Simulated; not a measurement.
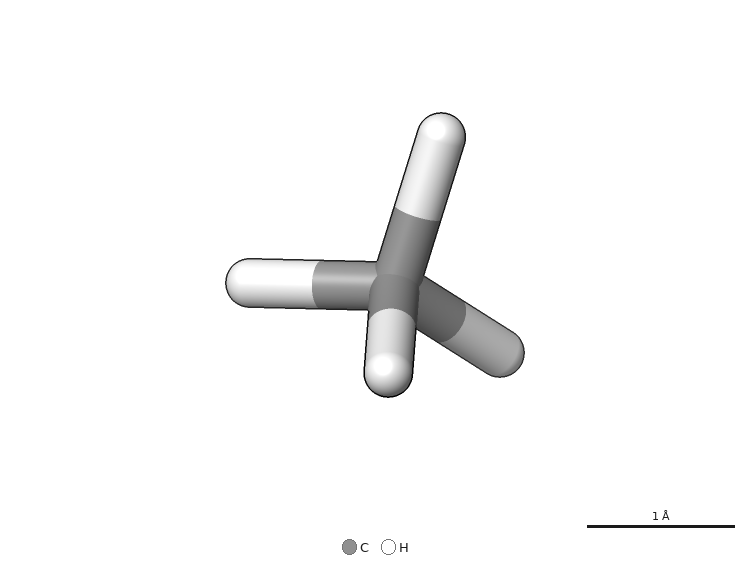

Stick drawing of a structure.

**Count the atoms of each element.**

CH₄, 5 atoms: 1 carbon and 4 hydrogen.

**How many atoms are distinct by symmetry?**

2: 1 C, 4 H.

**Count the bonded pairs by element.**

4 C–H. Sticks follow a distance rule.

**Give the symmetry (Schoenflies symbol).**

Td.

More results for the same structure follow; atom numbers are the same in all pictures, views and colours differ. The computed structure is the end point of a PBE0-D4/def2-TZVP optimisation.

Charges

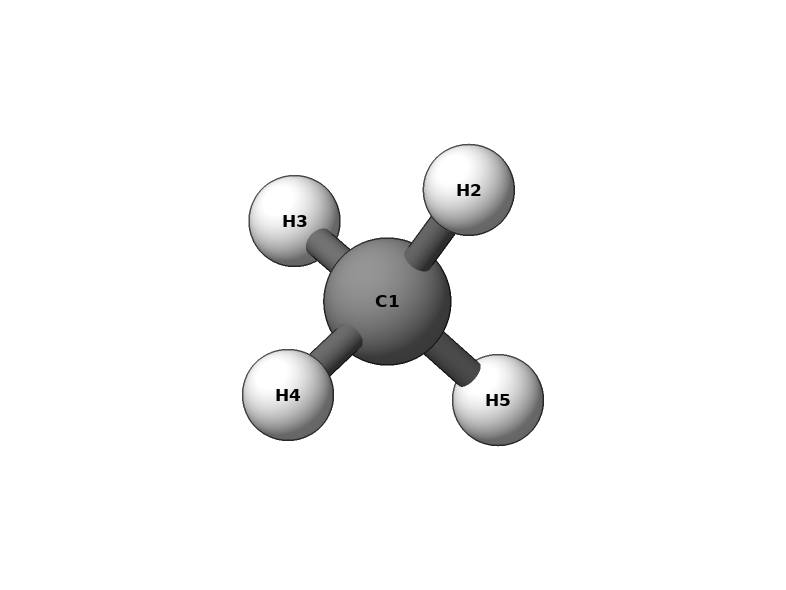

The questions are on Mulliken charges. Method: RKS PBE0-D4/def2-TZVP.

Give the Mulliken charges atom by atom.

```json
{"atom": "C1", "value (e)": "−0.53"}
{"atom": "H2", "value (e)": "0.13"}
{"atom": "H3", "value (e)": "0.13"}
{"atom": "H4", "value (e)": "0.13"}
{"atom": "H5", "value (e)": "0.13"}
```

Electronic properties

Method: RHF-CCSD(T), frozen core/def2-TZVPP.

**Give the T1 diagnostic at this level.**

0.007.

Thermal motion

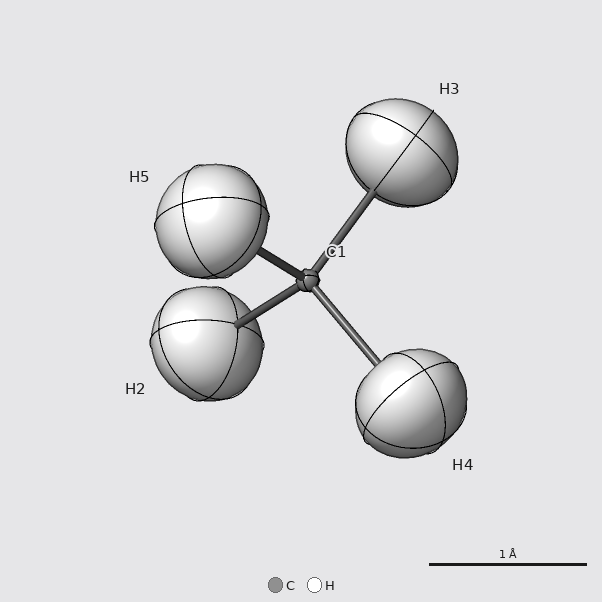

Displacement ellipsoids at the 50 % level, enlarged 3 times, from the internal vibrations of the free molecule (harmonic, no overall translation or rotation; no half-axis is drawn under 0.075 Å). Vibrations computed with RKS PBE0-D4/def2-TZVP. Temperature: 100 K.

**Which atom has the largest mean-square displacement?**

H2, H3, H4, H5, with U_eq = 0.0061 Å².

List U_eq and the three principal root-mean-square amplitudes for each kind of atom.

```json
{"atom": "C1", "U_eq (Å²)": "0.00021", "rms amplitudes (Å)": "0.014, 0.014, 0.014"}
{"atom": "H2, H3, H4, H5", "U_eq (Å²)": "0.0061", "rms amplitudes (Å)": "0.071, 0.081, 0.081"}
```

Mulliken values depend strongly on the basis set and can even reverse the polarity of a bond.

Wall times with 5 atoms in the input: CCSD(T)/def2-TZVPP, 0.95 s; PBE0-D4/def2-TZVP relaxation, 1.9 s; PBE0-D4/def2-TZVP vibrational analysis, 6 s. They ran on 2 threads of Arm Neoverse N1. Launch command: `dft run in.yaml --threads 2 --pin off --events-out ev --progress --plain --max-ram 4352MiB`. The times give a sense of scale, and aren't a controlled comparison. The hosts were shared with other jobs. The program was a development build.
